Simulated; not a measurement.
# Single-point calculation, with input and output: ThAu₃

System: ThAu₃ (defect cell, 8 atoms in the cell).
Method: DFT PBE, scalar-relativistic, plane waves, PAW, no spin polarisation.

Figures and captions count atoms from 1; the log counts them from 0 in places.

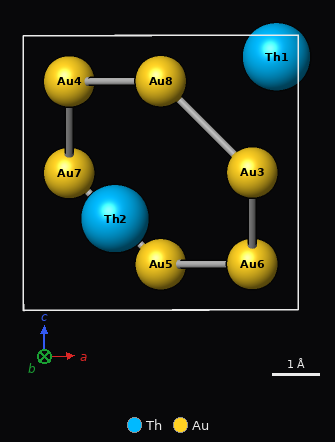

**Figure 1.** The input geometry (ball-and-stick view of the cell of the calculation, along the b axis; atoms are numbered from 1 in the order of the input).

### The input
```yaml
crystal:
  lattice:
    - [-2.4106854606, -4.1754296989, 3.4231085347]
    - [4.8213709213, 0.0, 3.4231085347]
    - [-2.4106854607, 4.1754296989, 3.4231085347]
  atoms:
    - { symbol: Th, position: [0.9211660648, -0.1756321296, -0.0788339352] }
    - { symbol: Th, position: [0.3333333333, 0.3333333333, 0.3333333333] }
    - { symbol: Au, position: [0.8333333333, 0.1666666667, 0.5] }
    - { symbol: Au, position: [0.1666666667, 0.5, 0.8333333333] }
    - { symbol: Au, position: [0.5, 0.8333333333, 0.1666666667] }
    - { symbol: Au, position: [0.8333333333, 0.5, 0.1666666667] }
    - { symbol: Au, position: [0.1666666667, 0.8333333333, 0.5] }
    - { symbol: Au, position: [0.5, 0.1666666667, 0.8333333333] }
basis:
  ecutwfc: 420
kpoints:
  mp_grid: { grid: [6, 6, 6] }
hamiltonian:
  xc: pbe
scf:
  occupations: { method: gaussian, width: 0.15 }
output:
  forces: true
  stress: true
  eigenvalues: true
  write_density: true
  write_potential: true
  elf: true
  volumetric_format: npy
```

Run on 4 threads of Arm Neoverse V2, 24 GiB of memory available, shared host.

Run as:
```bash
dft run input.yaml --threads 4 --pin off --max-ram 10240MiB --backend cpu --events-out ev --progress --plain --runs-dir out
```

### Output
```
Engine: dft, aarch64-unknown-linux-gnu
Pseudopotentials: kind: paw
Pseudopotential: Th, paw, valence charge 12, recommended cutoff 420 eV (normal), Th.paw
Pseudopotential: Au, paw, valence charge 19, recommended cutoff 420 eV (normal), Au.paw
Functional definition: PBE
  parameter kappa = 0.804
  parameter beta = 0.06672455060314922
  exchange = pbe_x(kappa = kappa, mu = beta*pi^2/3)
  correlation = pbe_c(beta = beta)
Crystal: 8 atoms, lattice volume = 206.735 Å³
Basis set: ecut = 420 eV, 3971 PW (Γ), exchange–correlation on 80×80×80 points (8 copies of the dense FFT grid, shifted against one another)
Bands: 83, of which v1, the nominal top of the filled ones, is band 69 counted from 1 (68 counted from 0)
Symmetry: 2 space group operations
Space group: Cm (ITA 8), of the structure as read, at distance tolerance 5.9e-5 Å
k-points: 68 of 216 (time reversal used)
Non-local potential: Th, projectors of the file, l = 0: 3, l = 1: 2, l = 2: 2, l = 3: 3
Non-local potential: Au, projectors of the file, l = 0: 3, l = 1: 2, l = 2: 2, l = 3: 1
PAW form: soft (Blöchl's): semilocal exchange-correlation on the pseudo side does not see the compensation charge
PAW one-centre angular grid: Th, 590 points (default); XC on 64 Gauss nodes
PAW one-centre angular grid: Au, 590 points (default); XC on 64 Gauss nodes
Initial density: superposition of atomic densities (neutral atoms: chi_scale 0, normalization atom), corrected by the library's trained network
Initial wavefunctions: pseudopotential atomic-orbital guess
Functional: x = pbe(κ = 0.804, μ = 0.2195149727645171), c = pbe(β = 0.06672455060314922)
SCF iter   1: F=—  HF=-105364.127574 eV  |F-HF|=—  |Δ(HF+E_count)|=         —  Δρ=5.93e-3  dr2=2.23e-1  ethr=1.77e-3  ⟨swp⟩=4.5  Hψ=19139  notcnv=0
preconditioner: auto → LDOS  [metal: Δε(μ)=0.006 eV  Ē_g=7.618 eV  σ=0.150 eV  W_gap=0.02  n_scr=56 (ndim 8)  ℏωp=23.9 eV  f_vac=0.039  D(μ)=5.25/eV (n_scr^D=32)  β→1.0]
SCF iter   2: F=—  HF=-105364.102838 eV  |F-HF|=—  |Δ(HF+E_count)|=   2.47e-2  Δρ=3.04e-3  dr2=3.40e-2  ethr=1.61e-4  ⟨swp⟩=2.0  Hψ=9920  notcnv=0  defer=384
SCF iter   3: F=—  HF=-105364.097617 eV  |F-HF|=—  |Δ(HF+E_count)|=   5.22e-3  Δρ=1.64e-3  dr2=1.47e-2  ethr=2.46e-5  ⟨swp⟩=2.0  Hψ=9596  notcnv=0  defer=384
SCF iter   4: F=—  HF=-105364.095027 eV  |F-HF|=—  |Δ(HF+E_count)|=   2.59e-3  Δρ=6.52e-4  dr2=2.14e-3  ethr=1.06e-5  ⟨swp⟩=2.0  Hψ=8154  notcnv=0  defer=384
SCF iter   5: F=—  HF=-105364.094605 eV  |F-HF|=—  |Δ(HF+E_count)|=   4.21e-4  Δρ=1.96e-4  dr2=1.66e-4  ethr=1.55e-6  ⟨swp⟩=2.0  Hψ=8176  notcnv=0  defer=384
SCF iter   6: F=—  HF=-105364.094584 eV  |F-HF|=—  |Δ(HF+E_count)|=   2.11e-5  Δρ=5.69e-5  dr2=9.84e-6  ethr=1.20e-7  ⟨swp⟩=2.0  Hψ=8199  notcnv=0  defer=384
SCF iter   7: F=—  HF=-105364.094661 eV  |F-HF|=—  |Δ(HF+E_count)|=   7.66e-5  Δρ=1.63e-5  dr2=5.86e-7  ethr=7.13e-9  ⟨swp⟩=2.0  Hψ=8471  notcnv=0  defer=351
SCF iter   8: F=-105364.094661 eV  HF=-105364.094661 eV  |F-HF|=2.74e-8  |Δ(HF+E_count)|=   1.51e-7  Δρ=4.89e-6  dr2=5.96e-8  ethr=7.25e-11  ⟨swp⟩=16.3  Hψ=45311  notcnv=0
SCF 1 converged in 8 iterations: F = -105364.094661 eV  dr2 = 5.96e-8
  greatest PAW one-centre occupation: 1.000 electrons in one spin orbital (limit 2), on the Au atom at site 7 (counted from 0), in its partial waves of l = 0
```

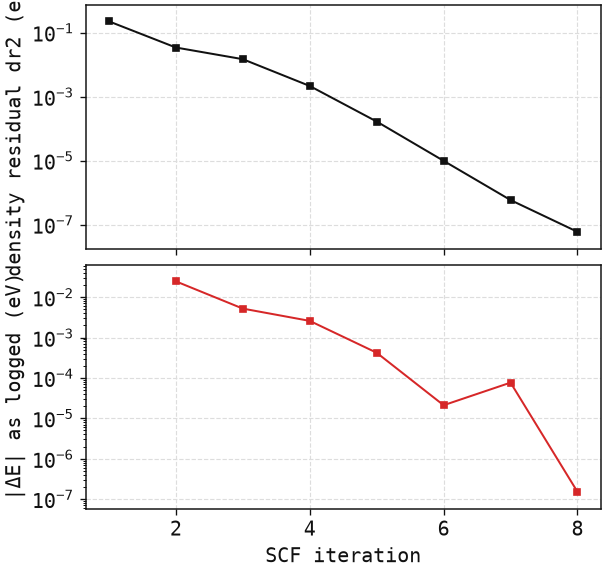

**Figure 2.** Convergence of the self-consistent field: density residual dr2 and size of the energy change against the SCF iteration. The residual falls at every step.

```
SCF converged after 8 iterations
Free energy (F): -105364.094661 eV
Harris-Foulkes:  -105364.094661 eV  (|F-HF|=2.74e-8)
Internal energy: -105364.035382 eV  (E = F + TS)
E sigma→0 (E₀):  -105364.065021 eV
Entropy (-TS):   -0.059279 eV (-7.410 meV/atom)
Fermi energy:    14.549894 eV
--- Per-component energies (eV) ---
  E_band       = -2016.365373
  E_kinetic    = 4084.690424
  E_local      = -16289.612616  (includes V_loc(G=0)·N_el)
  E_nonlocal   = 750.099782
  E_hartree    = 6854.318324
  E_xc         = -2148.006777
  E_vxc        = -2008.943111  (∫ρ·V_xc dr)
  E_paw        = -82334.450606  (= ΣΔE_a)
  E_vpaw       = -2261.256429  (= ΣTr[D̂ρ^β])
  E_aug_tail   = 0.008445  (compensation charges beyond the density's cutoff)
  E_ewald      = -16281.082357
  E_smearing   = -0.059279  (= −TS)
  E_closure    = 0.000000  (closes the sum)
  Σ components = -105364.094661   (vs F -105364.094661, Δ=0.00e0)
--- Forces (eV/Å), atoms counted from 1 ---
  atom   1  Th     7.48679654     0.00000000     3.30699845
  atom   2  Th    -0.25634739    -0.00000000     0.16561772
  atom   3  Au    -0.05257155    -0.06408931    -0.08316966
  atom   4  Au    -3.82715738    -2.82227003    -1.30266544
  atom   5  Au     0.26439567     0.95092377    -0.35056475
  atom   6  Au    -3.82715738     2.82227003    -1.30266544
  atom   7  Au     0.26439567    -0.95092377    -0.35056475
  atom   8  Au    -0.05257155     0.06408931    -0.08316966
  max |Σ_I F_I| component: 2.17e-4 eV/Å
--- Stress (GPa, compression-positive) ---
       10.170796       0.000000       3.316624
        0.000000       8.277443       0.000000
        3.316624       0.000000      -4.494145
  P = ⅓ Tr σ = 4.6514 GPa (46.514 kbar)
--- Band table (eV; the first three rows and the last of 68) ---
  k-point 0: bands = ["-91.9937", "-91.9899", "-91.1498", "-91.1463", "-90.8178", "-90.8143", "-43.7843", "-43.7359", "-43.3526", "-43.3138", "-43.2247", "-43.1948", "-42.7396", "-42.6581", "-42.5922", "-42.5841", "-42.4469", "-42.4347", "-42.3305", "-42.3174", "-42.3097", "-42.2543", "-42.1285", "-42.1104", "-25.7028", "-25.4425", "-4.0688", "-3.8570", "-3.5703", "-3.5552", "-3.5425", "-3.4469", "7.0108", "7.5940", "8.1371", "8.3700", "8.5237", "8.7427", "8.8488", "8.9293", "9.1229", "9.2382", "9.2911", "9.5630", "9.7137", "9.8141", "9.8226", "10.0087", "10.0530", "10.1351", "10.2397", "10.2618", "10.3552", "10.7405", "10.7482", "10.8992", "11.0549", "11.0619", "11.1494", "11.1932", "11.3330", "11.5535", "11.7311", "11.8352", "11.9270", "12.8301", "13.2406", "14.2754", "14.3970", "14.5608", "14.9458", "15.3246", "15.7598", "15.8383", "15.8920", "16.0662", "16.2311", "16.2506", "16.2800", "16.4290", "16.4490", "16.5259", "16.5578"]
  k-point 1: bands = ["-91.9937", "-91.9899", "-91.1498", "-91.1463", "-90.8178", "-90.8143", "-43.7843", "-43.7360", "-43.3526", "-43.3138", "-43.2247", "-43.1948", "-42.7395", "-42.6581", "-42.5921", "-42.5842", "-42.4468", "-42.4349", "-42.3304", "-42.3173", "-42.3098", "-42.2543", "-42.1284", "-42.1105", "-25.7027", "-25.4425", "-4.0697", "-3.8599", "-3.5732", "-3.5571", "-3.5413", "-3.4480", "7.1830", "7.6105", "8.1343", "8.3973", "8.5385", "8.6619", "8.8794", "8.9769", "9.1267", "9.2137", "9.3153", "9.4643", "9.6337", "9.7607", "9.8314", "9.9785", "10.0587", "10.1658", "10.2421", "10.2993", "10.3953", "10.6870", "10.7504", "10.8093", "10.9990", "11.0892", "11.1874", "11.2351", "11.3156", "11.4470", "11.6113", "11.9032", "12.0318", "12.7258", "13.2197", "14.1556", "14.3590", "14.6017", "14.9934", "15.3501", "15.7045", "15.7932", "15.9008", "16.1941", "16.2392", "16.2593", "16.2893", "16.4050", "16.4667", "16.5487", "16.5720"]
  k-point 2: bands = ["-91.9937", "-91.9899", "-91.1498", "-91.1463", "-90.8178", "-90.8143", "-43.7843", "-43.7360", "-43.3526", "-43.3138", "-43.2248", "-43.1948", "-42.7395", "-42.6581", "-42.5919", "-42.5845", "-42.4466", "-42.4351", "-42.3304", "-42.3171", "-42.3100", "-42.2543", "-42.1283", "-42.1106", "-25.7025", "-25.4424", "-4.0717", "-3.8656", "-3.5822", "-3.5582", "-3.5385", "-3.4500", "7.6252", "7.6566", "8.1371", "8.4612", "8.5231", "8.5883", "8.8501", "8.9845", "9.1716", "9.2399", "9.2734", "9.3887", "9.4637", "9.6563", "9.8328", "9.9285", "10.0464", "10.1799", "10.2449", "10.3541", "10.4509", "10.6101", "10.6535", "10.7594", "10.9219", "11.0191", "11.1367", "11.1825", "11.2792", "11.3522", "11.4373", "11.7420", "12.4384", "13.0477", "13.2654", "13.9058", "14.2389", "14.4743", "15.0018", "15.1767", "15.7357", "15.9324", "16.0110", "16.1917", "16.2424", "16.2842", "16.3178", "16.4246", "16.4515", "16.5684", "16.6026"]
  k-point 67: bands = ["-91.9937", "-91.9899", "-91.1498", "-91.1463", "-90.8178", "-90.8143", "-43.7844", "-43.7359", "-43.3528", "-43.3136", "-43.2249", "-43.1947", "-42.7396", "-42.6580", "-42.5924", "-42.5840", "-42.4468", "-42.4349", "-42.3306", "-42.3177", "-42.3093", "-42.2543", "-42.1283", "-42.1106", "-25.7017", "-25.4421", "-4.0832", "-3.8624", "-3.5911", "-3.5650", "-3.5617", "-3.4431", "7.5284", "8.0018", "8.1288", "8.3050", "8.5254", "8.6274", "8.8356", "9.0025", "9.0665", "9.2725", "9.3925", "9.6069", "9.6310", "9.7098", "9.7877", "9.8532", "9.9770", "9.9978", "10.1608", "10.2055", "10.3372", "10.6169", "10.6362", "10.8010", "11.0214", "11.1792", "11.4419", "11.5588", "11.8052", "11.9179", "12.0441", "12.1123", "12.1289", "12.3004", "12.3942", "12.5690", "13.0918", "13.9917", "15.5783", "15.5822", "15.8593", "16.0889", "16.2225", "16.2288", "16.3747", "16.3824", "16.4066", "16.4399", "16.5181", "16.5664", "16.5761"]
```

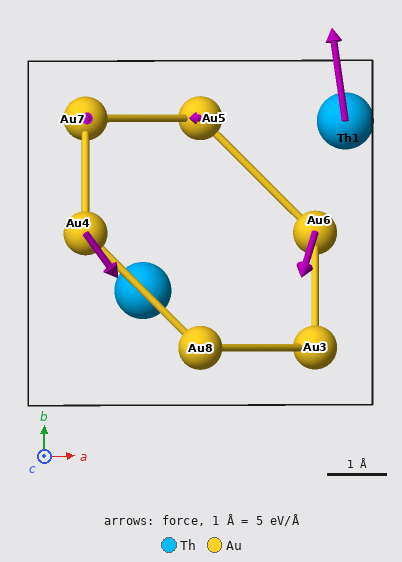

**Figure 3.** Forces on the atoms as pink arrows (ball-and-stick view of the cell of the calculation, along the c axis; atoms are numbered from 1 in the order of the input); the smallest are left out. The largest act on Th1 (8.18 eV/Å); Au4, Au6 (4.93 eV/Å). The geometry is not a stationary point of this energy.

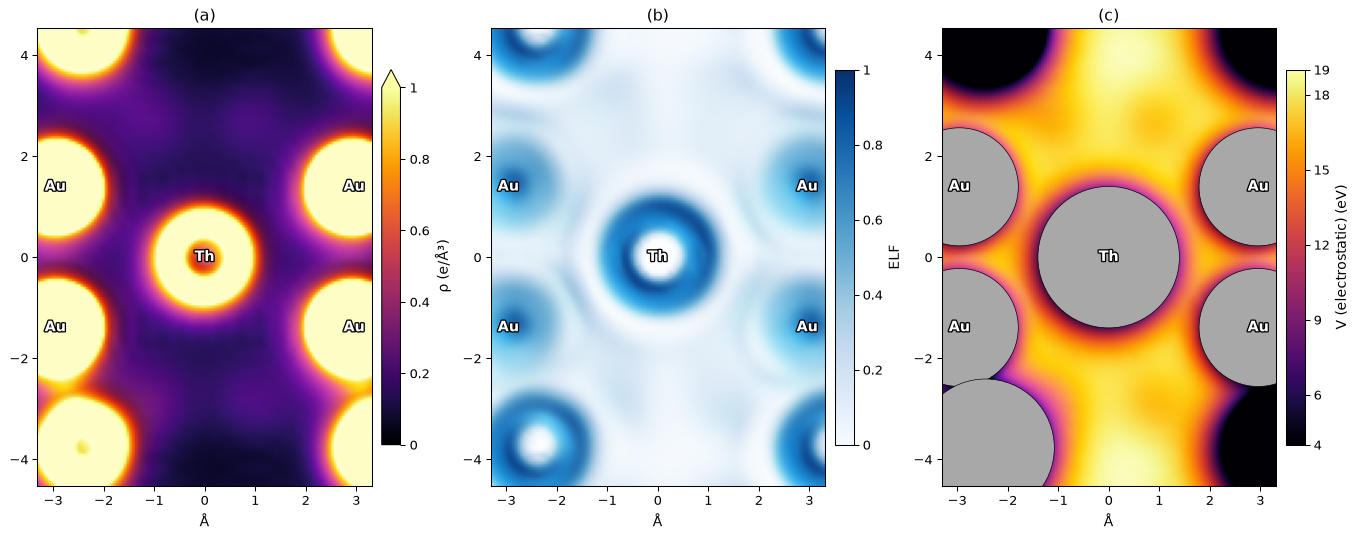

**Figure 4.** (a) valence pseudo-density; (b) ELF; (c) electrostatic potential energy of an electron on the (110) plane of the calculation cell. Grey discs, where drawn, cover atomic cores. The section cuts through Th and Au sites. Au–Au (2.78 Å): the density is about 0.34 e/Å³ at the midpoint; the ELF is about 0.20 at the midpoint; no shared electron pair. Away from the nuclei the density in this plane falls to 0.05 e/Å³ at its lowest. The strong features right at Th and Au lie inside the PAW spheres (semicore, d or f shells) and say nothing about bonding. Outside the cores the potential energy rises away from the atoms and is highest about 2.0 Å from the nearest atoms; outside the discs it spans about 14 eV, and its zero is arbitrary. In a PAW calculation such maps are meaningful between the atoms, not at the nuclei.

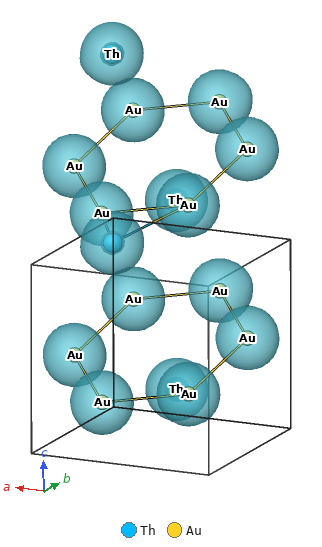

**Figure 5.** Isosurface of the valence charge density (pseudo) at 1 e/Å³ (cyan), seen at an oblique angle. Sticks mark near contacts. The outline is the calculation cell. At this value the density breaks into separate islands; it holds about 70 % of the electrons treated as valence (semicore included). It is pinched off along the Th–Au (2.46 Å) and Au–Au (2.78 Å) contacts. On the grid the lowest density along these lines, outside the cores, is 0.84 e/Å³ (Th–Au, 2.46 Å) and 0.34 e/Å³ (Au–Au, 2.78 Å).

### Results in brief

```json
{"quantity": "outcome", "value": "converged"}
{"quantity": "electrons treated", "value": "138"}
{"quantity": "free energy", "value": "−105364.0947 eV"}
{"quantity": "Fermi energy", "value": "14.550 eV"}
{"quantity": "gap on the k-point mesh", "value": "none (metallic)"}
{"quantity": "pressure", "value": "4.65 GPa"}
{"quantity": "largest force (length of the vector)", "value": "8.185 eV/Å"}
{"quantity": "wall time", "value": "39 s (CPU time 2.6 min)"}
{"quantity": "peak memory", "value": "1.1 GiB"}
```

### Remarks

Spin–orbit coupling is left out, which matters for Au and Th.
